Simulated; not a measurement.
# How bonds meet in 54P₂O₅–23K₂O–23MgO (mol %) glass

A 54P₂O₅–23K₂O–23MgO (mol %) glass at 2.49 g/cm³. The cell comes from a melt at 4000 K, run with the pair potential of Pedone and co-workers (2006) and cooled to 300 K at 6 K/ps, and the energy was minimised.

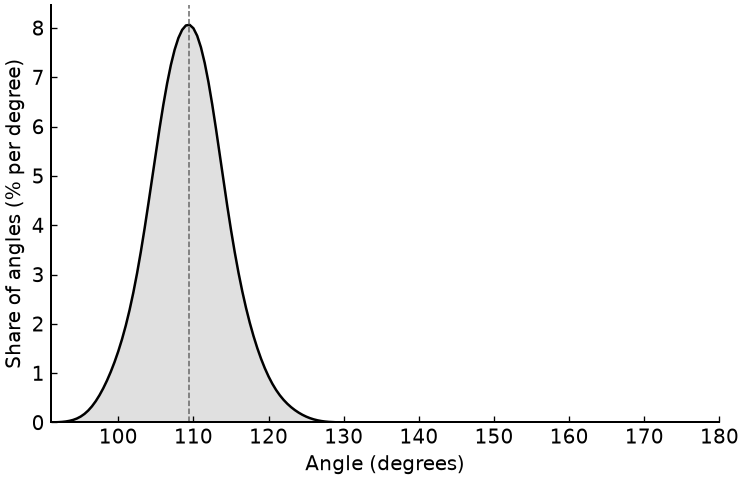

The O–P–O angles average 109.4° with a standard deviation of 4.4°; every P atom has four neighbours, and a regular tetrahedron has 109.5° (dashed). The curve is smoothed by 2.5°.

Unless a measurement is named, the values are calculated.

Cost of the run (SCF, PBE, K6Mg3P14O41, 64 atoms, k-mesh 1×1×1, cutoff 420 eV): 13 s of wall time on 4 threads of AMD EPYC 7R13 (Zen 3), shared host.
